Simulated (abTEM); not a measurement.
# Atom columns of Mn₃AgN along [110]: a STEM simulation

Mn₃AgN in the cubic space group Pm3̄m, with a = 3.993 Å. Multislice simulation (abTEM) with 100 keV electrons focused to a probe of 25 mrad half-angle, through 45 Å of crystal along [110], averaged over 2 snapshots of vibrating atoms. The potential is that of free atoms plus the change by bonding from a density by PBE in GPAW (a 550 eV cutoff and 6 × 6 × 6 k-points). The annular bright-field detector collects from 12 to 25 mrad. Columns that are equal by symmetry are averaged.

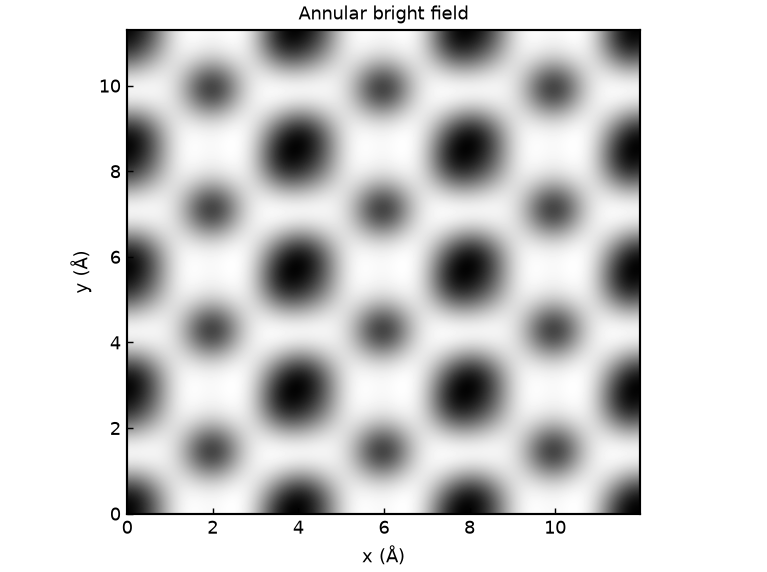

In the annular bright field atoms are dark: the Ag/Mn column lies about 26 % under the open gap and Mn about 20 %. N hardly shows in this way. In the length of one repeat the Ag/Mn column holds two atoms and the N column one.

The run says nothing on whether this crystal structure is the stable one.

Measured cost: 16 s on 1 thread of Arm Neoverse V2, shared host (abTEM, STEM image, Mn3AgN).
